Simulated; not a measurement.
# Geometry relaxation, with input and output: WHSe2 (part 1 of 2)

WHSe2 (slab, 4 atoms in the cell), computed with DFT PBE+D3(BJ), scalar-relativistic, plane waves, PAW, PAW set soft_1, spin-polarised.

The input holds or restrains some coordinates. Forces given for the steps count only the free coordinates.

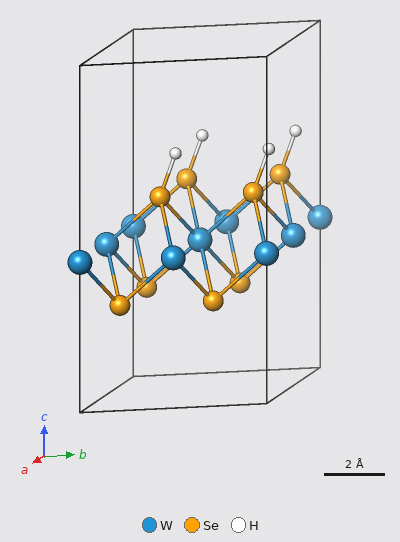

Fig. 1: The structure as given in the input (ball-and-stick view of the 2 × 2 repeat of the cell, with the vacuum cut short, seen slightly off an axis). An atom can appear more than once, as a periodic image. Near neighbours in the periodic cell (some may lie outside the picture): W has 6 Se at 2.56 Å; Se has 1 H at 1.56 Å and 3 W at 2.56 Å; Se has 3 W at 2.56 Å; H has 1 Se at 1.56 Å.

**The input**
```yaml
crystal:
  lattice:
    - [3.243785421, 0.0, 0.0]
    - [-1.6218927105, 2.809200579, 0.0]
    - [0.0, 0.0, 18.9782463979]
  atoms:
    - { symbol: W, position: [0.0, 0.0, 0.3024053476] }
    - { symbol: Se, position: [0.3333333333, 0.6666666667, 0.394043066] }
    - { symbol: Se, position: [0.6666666667, 0.3333333333, 0.2107676292] }
    - { symbol: H, position: [0.3333333333, 0.8333333333, 0.4713939932], spin: 1.0 }
basis:
  ecutwfc: 420
kpoints:
  mp_grid: { grid: [9, 9, 1] }
hamiltonian:
  xc: pbe
  pseudopotentials: { kind: paw, paw: { folder: soft_1 } }
  dispersion: d3bj
scf:
  occupations: { method: gaussian, width: 0.1 }
output:
  forces: true
  eigenvalues: true
  populations: true
magnetization:
  spin_polarized: true
relax:
  adjacent_minimum: "off"
  f_tol: 0.025
  max_steps: 16
  constraints: [{ sites: [0, 1, 2] }, { sites: [3], fix: xy }]
efield:
  axis: 3
  dipole_correction: true
  ramp_width: 0.04
```

Run on 2 threads of Intel Xeon (Granite Rapids), 32 GiB of memory available, shared host.

Run as:
```bash
dft run input.yaml --threads 2 --pin off --max-ram 6144MiB --backend cpu --events-out ev --progress --plain --runs-dir out
```

**What the program printed**
```
Engine: dft, x86_64-unknown-linux-gnu
Pseudopotentials: kind: paw
Pseudopotential: W, paw, valence charge 14, recommended cutoff 420 eV (normal), [file]
Pseudopotential: Se, paw, valence charge 16, recommended cutoff 420 eV (normal), [file]
Pseudopotential: H, paw, valence charge 1, recommended cutoff 420 eV (normal), [file]
Functional definition: PBE
  parameter kappa = 0.804
  parameter beta = 0.06672455060314922
  exchange = pbe_x(kappa = kappa, mu = beta*pi^2/3)
  correlation = pbe_c(beta = beta)
Crystal: 4 atoms, lattice volume = 172.938 Å³
Basis set: ecut = 420 eV, 3435 PW (Γ), exchange–correlation on 48×48×256 points (8 copies of the dense FFT grid, shifted against one another)
Bands: 29, of which v1, the nominal top of the filled ones, is band 24 counted from 1 (23 counted from 0)
Symmetry: 1 space group operations
k-points: 41 of 81 (time reversal used)
Non-local potential: W, projectors of the file, l = 0: 3, l = 1: 2, l = 2: 2, l = 3: 1
Non-local potential: Se, projectors of the file, l = 0: 2, l = 1: 2, l = 2: 3, l = 3: 1
Non-local potential: H, projectors of the file, l = 0: 2, l = 1: 1
PAW form: soft (Blöchl's): semilocal exchange-correlation on the pseudo side does not see the compensation charge
PAW one-centre angular grid: W, 590 points (default); XC on 64 Gauss nodes
PAW one-centre angular grid: Se, 590 points (default); XC on 64 Gauss nodes
PAW one-centre angular grid: H, 110 points (default); XC on 64 Gauss nodes
Initial density: superposition of atomic densities (neutral atoms: chi_scale 0, normalization atom)
Starting moments: Σ|m| = 1 μB on 1 of 4 sites
Initial wavefunctions: pseudopotential atomic-orbital guess
Functional: x = pbe(κ = 0.804, μ = 0.2195149727645171), c = pbe(β = 0.06672455060314922)
SCF iter   1: F=—  HF=-21340.143062 eV  |F-HF|=—  |Δ(HF+E_count)|=         —  Δρ=1.50e-2 (↑1.42e-2 ↓1.50e-2)  dr2=2.59e0  dr2_m=1.67e-1  M=0.339 μB ∫|m|=0.486 μB  β_m=0.30  ethr=3.10e-3  p=0.000 e·Å  D=8.99e-6 V/Å  ΔV_dip=-0.00 eV  dr2_dipole=3.95e-1  V_vac-E_F(+/−)=5.44/5.44 eV  ⟨swp⟩=8.6  Hψ=11620  notcnv=0
efield: sawtooth ramp at fractional position 0.8211 (placed from the atoms, in the widest stretch of the axis that holds none; the zero of the levels goes with the place), width 0.0400; the density the first Hamiltonian is built on has a dipole p = 0.000 e·Å; the dipole correction subtracts the counter field D = 8.99e-6 V/Å, which shifts the + side's vacuum level by -0.00 eV against the − side's; the planar-averaged density in the ramp window peaks in size at 7.7e-6 e/Å³
preconditioner: auto → LDOS  [metal: Δε(μ)=0.002 eV  Ē_g=9.174 eV  σ=0.100 eV  W_gap=0.01  n_scr=12 (ndim 8)  ℏωp=12.3 eV  f_vac=0.600  D(μ)=1.79/eV (n_scr^D=8)]
spin=Collinear: LDOS preconditioning applied to the charge; magnetization (m = ρ↑ − ρ↓) channel mixes plain (no charge-response kernel on spin).
SCF iter   2: F=—  HF=-21340.122138 eV  |F-HF|=—  |Δ(HF+E_count)|=   2.09e-2  Δρ=1.24e-2 (↑9.75e-3 ↓1.24e-2)  dr2=9.71e-1  dr2_m=1.15e-1  M=0.307 μB ∫|m|=0.421 μB  β_m=0.30  ethr=3.10e-3  p=0.012 e·Å  D=1.28e-2 V/Å  ΔV_dip=-0.24 eV  dr2_dipole=1.85e-1  V_vac-E_F(+/−)=4.77/5.02 eV  ⟨swp⟩=2.4  Hψ=3700  notcnv=0  defer=76  κ⁻¹=1.0e0(r=1)
SCF iter   3: F=—  HF=-21340.117206 eV  |F-HF|=—  |Δ(HF+E_count)|=   4.93e-3  Δρ=9.06e-3 (↑5.83e-3 ↓9.06e-3)  dr2=8.43e-2  dr2_m=7.73e-2  M=0.263 μB ∫|m|=0.358 μB  β_m=0.30  ethr=2.07e-3  p=0.037 e·Å  D=3.89e-2 V/Å  ΔV_dip=-0.74 eV  dr2_dipole=1.25e-2  V_vac-E_F(+/−)=3.79/4.53 eV  ⟨swp⟩=3.0  Hψ=3640  notcnv=0  defer=76  κ⁻¹=1.2e-2(r=2)
SCF iter   4: F=—  HF=-21340.188602 eV  |F-HF|=—  |Δ(HF+E_count)|=   7.14e-2  Δρ=6.79e-3 (↑4.85e-3 ↓6.79e-3)  dr2=1.17e-2  dr2_m=5.23e-2  M=0.219 μB ∫|m|=0.302 μB  β_m=0.30  ethr=1.79e-4  p=0.051 e·Å  D=5.35e-2 V/Å  ΔV_dip=-1.02 eV  dr2_dipole=4.57e-4  V_vac-E_F(+/−)=3.57/4.59 eV  ⟨swp⟩=2.2  Hψ=3766  notcnv=0  defer=77  κ⁻¹=1.6e-3(r=3)
SCF iter   5: F=—  HF=-21340.237386 eV  |F-HF|=—  |Δ(HF+E_count)|=   4.88e-2  Δρ=5.74e-3 (↑3.65e-3 ↓5.74e-3)  dr2=1.43e-2  dr2_m=3.37e-2  M=0.182 μB ∫|m|=0.256 μB  β_m=0.30  ethr=2.50e-5  p=0.051 e·Å  D=5.35e-2 V/Å  ΔV_dip=-1.01 eV  dr2_dipole=1.09e-3  V_vac-E_F(+/−)=3.58/4.59 eV  ⟨swp⟩=2.0  Hψ=3216  notcnv=0  defer=77  κ⁻¹=3.6e-5(r=4)
SCF iter   6: F=—  HF=-21340.267671 eV  |F-HF|=—  |Δ(HF+E_count)|=   3.03e-2  Δρ=4.78e-3 (↑2.81e-3 ↓4.78e-3)  dr2=1.11e-2  dr2_m=2.17e-2  M=0.154 μB ∫|m|=0.218 μB  β_m=0.30  ethr=2.50e-5  p=0.049 e·Å  D=5.14e-2 V/Å  ΔV_dip=-0.97 eV  dr2_dipole=3.11e-4  V_vac-E_F(+/−)=3.63/4.61 eV  ⟨swp⟩=2.0  Hψ=3047  notcnv=0  defer=77  κ⁻¹=3.2e-5(r=5)
SCF iter   7: F=—  HF=-21340.288661 eV  |F-HF|=—  |Δ(HF+E_count)|=   2.10e-2  Δρ=3.80e-3 (↑3.80e-3 ↓2.53e-3)  dr2=2.28e-2  dr2_m=1.52e-2  M=0.126 μB ∫|m|=0.182 μB  β_m=0.30  ethr=2.37e-5  p=0.041 e·Å  D=4.31e-2 V/Å  ΔV_dip=-0.82 eV  dr2_dipole=6.32e-3  V_vac-E_F(+/−)=3.75/4.57 eV  ⟨swp⟩=2.1  Hψ=3410  notcnv=0  defer=77  κ⁻¹=2.9e-6(r=6)
SCF iter   8: F=—  HF=-21340.297524 eV  |F-HF|=—  |Δ(HF+E_count)|=   8.86e-3  Δρ=2.64e-3 (↑2.64e-3 ↓2.37e-3)  dr2=2.16e-3  dr2_m=9.83e-3  M=0.111 μB ∫|m|=0.159 μB  β_m=0.56  ethr=2.37e-5  p=0.046 e·Å  D=4.85e-2 V/Å  ΔV_dip=-0.92 eV  dr2_dipole=4.72e-4  V_vac-E_F(+/−)=3.65/4.57 eV  ⟨swp⟩=1.6  Hψ=2917  notcnv=0  defer=78
Mixer restart at iter 8: flushing history
spin-set hold released at iteration 8 (site moments contracting): the magnetisation degrees of freedom join the quasi-Newton model from the next iteration; the mixer history was flushed
SCF iter   9: F=—  HF=-21340.310218 eV  |F-HF|=—  |Δ(HF+E_count)|=   1.27e-2  Δρ=1.72e-3 (↑1.72e-3 ↓1.57e-3)  dr2=1.13e-3  dr2_m=4.25e-3  M=0.085 μB ∫|m|=0.121 μB  β_m=0.58  ethr=4.59e-6  p=0.047 e·Å  D=4.88e-2 V/Å  ΔV_dip=-0.93 eV  dr2_dipole=3.80e-4  V_vac-E_F(+/−)=3.64/4.56 eV  ⟨swp⟩=2.2  Hψ=3283  notcnv=0  defer=78
density mixer auto → msr1: a metal under ldos (density of states about μ 0.94 of a free-electron gas's, 12 screened modes)
SCF iter  10: F=—  HF=-21340.320941 eV  |F-HF|=—  |Δ(HF+E_count)|=   1.07e-2  Δρ=3.21e-4 (↑3.21e-4 ↓2.82e-4)  dr2=3.43e-4  dr2_m=1.34e-4  M=0.026 μB ∫|m|=0.036 μB  β_m=0.76  ethr=2.40e-6  p=0.048 e·Å  D=5.07e-2 V/Å  ΔV_dip=-0.96 eV  dr2_dipole=1.03e-4  V_vac-E_F(+/−)=3.60/4.56 eV  ⟨swp⟩=3.0  Hψ=3843  notcnv=0  defer=78
SCF iter  11: F=—  HF=-21340.321507 eV  |F-HF|=—  |Δ(HF+E_count)|=   5.67e-4  Δρ=1.25e-4 (↑1.13e-4 ↓1.25e-4)  dr2=3.28e-5  dr2_m=2.07e-5  M=0.010 μB ∫|m|=0.014 μB  β_m=0.88  ethr=7.29e-7  p=0.049 e·Å  D=5.12e-2 V/Å  ΔV_dip=-0.97 eV  dr2_dipole=1.61e-5  V_vac-E_F(+/−)=3.59/4.56 eV  ⟨swp⟩=2.1  Hψ=3288  notcnv=0  defer=76
SCF iter  12: F=—  HF=-21340.321581 eV  |F-HF|=—  |Δ(HF+E_count)|=   7.37e-5  Δρ=3.62e-5 (↑3.18e-5 ↓3.62e-5)  dr2=1.08e-5  dr2_m=1.16e-6  M=0.002 μB ∫|m|=0.003 μB  β_m=0.84  ethr=3.32e-8  p=0.050 e·Å  D=5.21e-2 V/Å  ΔV_dip=-0.99 eV  dr2_dipole=1.89e-6  V_vac-E_F(+/−)=3.58/4.57 eV  ⟨swp⟩=13.6  Hψ=12636  notcnv=0
SCF iter  13: F=—  HF=-21340.321581 eV  |F-HF|=—  |Δ(HF+E_count)|=   4.99e-7  Δρ=1.99e-5 (↑1.99e-5 ↓1.80e-5)  dr2=5.35e-7  dr2_m=5.12e-7  M=0.002 μB ∫|m|=0.002 μB  β_m=0.92  ethr=2.30e-8  p=0.050 e·Å  D=5.19e-2 V/Å  ΔV_dip=-0.98 eV  dr2_dipole=1.04e-7  V_vac-E_F(+/−)=3.58/4.56 eV  ⟨swp⟩=7.0  Hψ=9218  notcnv=0
SCF iter  14: F=—  HF=-21340.321583 eV  |F-HF|=—  |Δ(HF+E_count)|=   1.32e-6  Δρ=9.25e-6 (↑7.12e-6 ↓9.25e-6)  dr2=1.63e-7  dr2_m=7.89e-8  M=0.001 μB ∫|m|=0.001 μB  β_m=0.85  ethr=1.14e-9  p=0.050 e·Å  D=5.20e-2 V/Å  ΔV_dip=-0.99 eV  dr2_dipole=1.52e-9  V_vac-E_F(+/−)=3.58/4.56 eV  ⟨swp⟩=5.4  Hψ=8259  notcnv=0
SCF iter  15: F=—  HF=-21340.321583 eV  |F-HF|=—  |Δ(HF+E_count)|=   1.76e-7  Δρ=2.52e-6 (↑2.52e-6 ↓2.11e-6)  dr2=6.76e-9  dr2_m=7.53e-9  M=0.000 μB ∫|m|=0.000 μB  β_m=0.87  ethr=3.48e-10  p=0.050 e·Å  D=5.20e-2 V/Å  ΔV_dip=-0.99 eV  dr2_dipole=2.29e-13  V_vac-E_F(+/−)=3.58/4.56 eV  ⟨swp⟩=4.3  Hψ=6833  notcnv=0
SCF iter  16: F=-21340.321583 eV  HF=-21340.321583 eV  |F-HF|=7.28e-10  |Δ(HF+E_count)|=   2.20e-8  Δρ=5.71e-7 (↑5.71e-7 ↓5.26e-7)  dr2=1.21e-9  dr2_m=3.80e-10  M=0.000 μB ∫|m|=0.000 μB  ethr=1.44e-11  p=0.050 e·Å  D=5.20e-2 V/Å  ΔV_dip=-0.99 eV  dr2_dipole=2.79e-10  V_vac-E_F(+/−)=3.58/4.56 eV  ⟨swp⟩=3.1  Hψ=5558  notcnv=0
WARN: the starting moments were not kept: the SCF closed with an absolute magnetisation of 3.7e-5 μB, where they sum to 1 μB in size (1 site). That is at most 0.1 of that sum. Measured as dr2_m measures the in/out step, that magnetisation stands 2.0e-10 eV from none, at or under the dr2_threshold of 1.6e-5 eV: it is no larger than a step whose dr2_m would equal this threshold. The system may hold no moment; this SCF shows only that its start led to no more than that. To try another start: raise the starting moments (crystal.atoms[].spin, magnetization.per_species, magnetization.initial_magnetization, or on a non-collinear deck that types none of these the spinor_matrix: blocks that start its atoms; where the total moment is fixed, keep their sum and leave initial_magnetization as it is; typed ones take the place of any that the run laid by itself, positive ones on a crystal's lanthanoids without a Hubbard term where scf.initial_density.shell_occupations: [] is typed) or, if the notice of its spin-set hold's release reads "site moments contracting" or "site moments show no strong build", lengthen the hold (scf.mixing.spin_hold: { on: { confirm: 4 } }). Each may lead to a state that holds a moment. A second SCF, from the converged charge density, with the starting moments and any scf.initial_density.shell_occupations laid on it anew, would have followed, and was not run: the deck does not ask for one (magnetization.retry_lost_moments is false, the default). To let it run, set magnetization.retry_lost_moments: true and run the deck again, where that key's refused combinations let it; where memory then withholds it, that run's warning says so.
SCF 1 converged in 16 iterations: F = -21340.321583 eV  dr2 = 1.21e-9
  greatest PAW one-centre occupation: 1.000 electrons in one spin orbital (limit 2), on the Se atom at site 1 (counted from 0), in its partial waves of l = 2
```

Run time: the PBE+D3(BJ) relaxation behind this (4 atoms in its input) needed 31 s on 2 threads of Intel Xeon 6975P-C (Granite Rapids). The machine was shared with other jobs. The program was a development build.
